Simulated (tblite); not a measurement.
**CH4BClFN (SMILES NB(Cl)CF): GFN2-xTB**

What is the vertical singlet–triplet gap of CH4BClFN at GFN2-xTB? The job is set up through an ASE script.

The results are computed with tblite 0.8.0.

34 further runs of the same task are left out: 34 set aside as unsound or not needed.

### 1 The molecule

CH4BClFN: 9 atoms, total charge 0, spin state singlet. As SMILES, `NB(Cl)CF`. The shape is that of a GFN2-xTB optimisation. This is one conformer, not always the lowest.

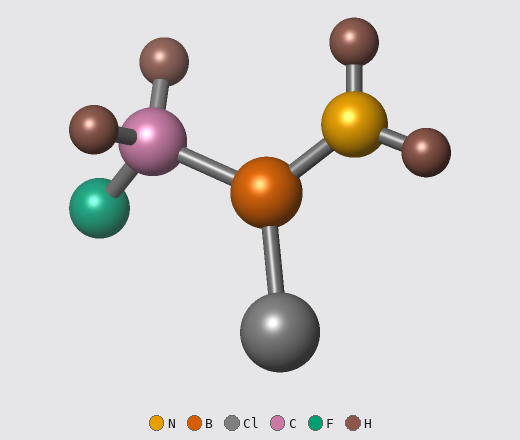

The structure, seen from a chosen angle (nitrogen amber, boron orange, chlorine grey, carbon pink, fluorine teal, hydrogen brown).

### 2 Energy and gradient at GFN2-xTB

File run.py:

```python
import json
import numpy as np
from ase import Atoms
from ase.units import Bohr
from tblite.ase import TBLite
from ase.units import kJ, mol as mol_
from ase.units import Debye

mol = Atoms(["N", "B", "Cl", "C", "F", "H", "H", "H", "H"], positions=Bohr * np.array([
    [1.589562, 1.552618, -1.644421],
    [1.029768, -0.256209, 0.159474],
    [3.485241, -1.856108, 1.585612],
    [-1.854048, -0.767512, 0.963326],
    [-2.355468, -3.270417, 1.516486],
    [0.279944, 2.558273, -2.583974],
    [3.371271, 1.981567, -2.153589],
    [-3.199495, -0.236688, -0.518012],
    [-2.346756, 0.294476, 2.675096],
]))
start = mol.get_positions()

mol.calc = TBLite(
    method="GFN2-xTB",
    charge=0,
    multiplicity=1,
    accuracy=0.1,
    spin_polarization=1.0,
)
print(f"Energy: {mol.get_potential_energy() / (kJ / mol_):.6f} kJ/mol")
print(f"Dipole: {np.linalg.norm(mol.get_dipole_moment()) / Debye:.4f} D")
print("Charges:", np.round(mol.get_charges(), 4))
print("Forces (eV/angstrom):")
for a, F in zip(mol, mol.get_forces()):
    print(f"{a.symbol:<2} {F[0]:11.6f} {F[1]:11.6f} {F[2]:11.6f}")
json.dump(dict(energy=mol.get_potential_energy(), forces=mol.get_forces().tolist(), dipole=mol.get_dipole_moment().tolist(), charges=mol.get_charges().tolist(),
               symbols=mol.get_chemical_symbols(), start=start.tolist(), final=mol.positions.tolist()), open("results.json", "w"))
```

Launch:

```
python run.py
```

What it wrote:

```text
------------------------------------------------------------
  cycle        total energy    energy error   density error
------------------------------------------------------------
      1     -17.50436661274  -1.7622535E+01   1.8065954E-01
      2     -17.62943477422  -1.2506816E-01   1.0853788E-01
      3     -17.63406968672  -4.6349125E-03   5.5865999E-02
      4     -17.66593327092  -3.1863584E-02   1.8196756E-02
      5     -17.67037261766  -4.4393467E-03   8.1594402E-03
      6     -17.67031432186   5.8295809E-05   3.1728126E-03
      7     -17.67044735221  -1.3303036E-04   1.5490565E-03
      8     -17.67045607535  -8.7231345E-06   1.0873424E-03
      9     -17.67047164841  -1.5573060E-05   5.1318554E-04
     10     -17.67047405599  -2.4075851E-06   3.0910075E-04
     11     -17.67047592294  -1.8669509E-06   5.5589091E-05
     12     -17.67047595136  -2.8414526E-08   3.3321368E-05
     13     -17.67047595808  -6.7223915E-09   1.3652416E-05
     14     -17.67047595738   7.0152595E-10   1.0901363E-05
     15     -17.67047596058  -3.2032403E-09   7.3873705E-07
------------------------------------------------------------

 total:                                   0.021 sec
Energy: -46393.828251 kJ/mol
Dipole: 4.9639 D
Charges: [-0.3268  0.3456 -0.2557  0.0206 -0.259   0.1787  0.1918  0.0462  0.0587]
Forces (eV/angstrom):
N    -0.012307   -0.011286    0.008355
B    -0.000662   -0.000639    0.002226
Cl    0.000223   -0.002192    0.000608
C     0.000898   -0.002626   -0.001541
F     0.002966    0.003762    0.002048
H    -0.001868    0.010485   -0.000969
H     0.011998    0.003478   -0.007072
H    -0.000556   -0.002870   -0.003617
H    -0.000693    0.001889   -0.000037
```

Run time: 0.51 s. Hardware: 1 thread of Intel Xeon at 2.50GHz (Skylake/Cascade Lake), shared host.

### 3 The triplet, same level

File script.py:

```python
import json
import numpy as np
from ase import Atoms
from ase.units import Bohr
from tblite.ase import TBLite
from ase.units import Debye

system = Atoms(["N", "B", "Cl", "C", "F", "H", "H", "H", "H"], positions=Bohr * np.array([
    [1.589562, 1.552618, -1.644421],
    [1.029768, -0.256209, 0.159474],
    [3.485241, -1.856108, 1.585612],
    [-1.854048, -0.767512, 0.963326],
    [-2.355468, -3.270417, 1.516486],
    [0.279944, 2.558273, -2.583974],
    [3.371271, 1.981567, -2.153589],
    [-3.199495, -0.236688, -0.518012],
    [-2.346756, 0.294476, 2.675096],
]))
start = system.get_positions()

system.calc = TBLite(
    method="GFN2-xTB",
    charge=0,
    multiplicity=3,
    accuracy=0.1,
    spin_polarization=1.0,
    verbosity=0,
)
print(f"E: {system.get_potential_energy():.6f} eV")
print(f"Dipole: {np.linalg.norm(system.get_dipole_moment()) / Debye:.4f} D")
for a, q in zip(system, system.get_charges()):
    print(f"{a.symbol}{a.index + 1} {q:+.4f}")
print("Forces (eV/angstrom):")
for a, F in zip(system, system.get_forces()):
    print(f"{a.symbol:<2} {F[0]:11.6f} {F[1]:11.6f} {F[2]:11.6f}")
json.dump(dict(energy=system.get_potential_energy(), forces=system.get_forces().tolist(), dipole=system.get_dipole_moment().tolist(), charges=system.get_charges().tolist(),
               symbols=system.get_chemical_symbols(), start=start.tolist(), final=system.positions.tolist()), open("results.json", "w"))
```

Launch:

```
python script.py
```

What it wrote:

```text
E: -475.016944 eV
Dipole: 3.6693 D
N1 -0.3066
B2 +0.1494
Cl3 -0.0962
C4 +0.0633
F5 -0.2290
H6 +0.1537
H7 +0.1668
H8 +0.0533
H9 +0.0452
Forces (eV/angstrom):
N     1.093244    3.931912   -3.929177
B    -1.650071   -2.938831    2.319913
Cl    1.025440   -0.785995    0.923327
C    -0.341337    0.207711    0.325954
F    -0.094043   -0.218220    0.061731
H     0.076638   -0.081846    0.037450
H    -0.137296   -0.036040    0.044283
H     0.268005    0.090762   -0.170773
H    -0.240580   -0.169453    0.387291
```

Run time: 0.47 s. Hardware: 1 thread of Intel Xeon at 2.50GHz (Skylake/Cascade Lake), shared host.

### 4 What came out

At GFN2-xTB:

| quantity | value |
| --- | --- |
| singlet: total energy | -17.67048 Eh |
| singlet: dipole moment | 4.96 D |
| singlet: largest force on an atom | 0.019 eV/Å |
| triplet: total energy | -17.45655 Eh |
| triplet: dipole moment | 3.67 D |
| triplet: largest force on an atom | 5.665 eV/Å |
| vertical energy of the triplet above the singlet | 5.821 eV |

What this shows: At this shape the triplet lies 5.82 eV (562 kJ/mol) above the singlet.
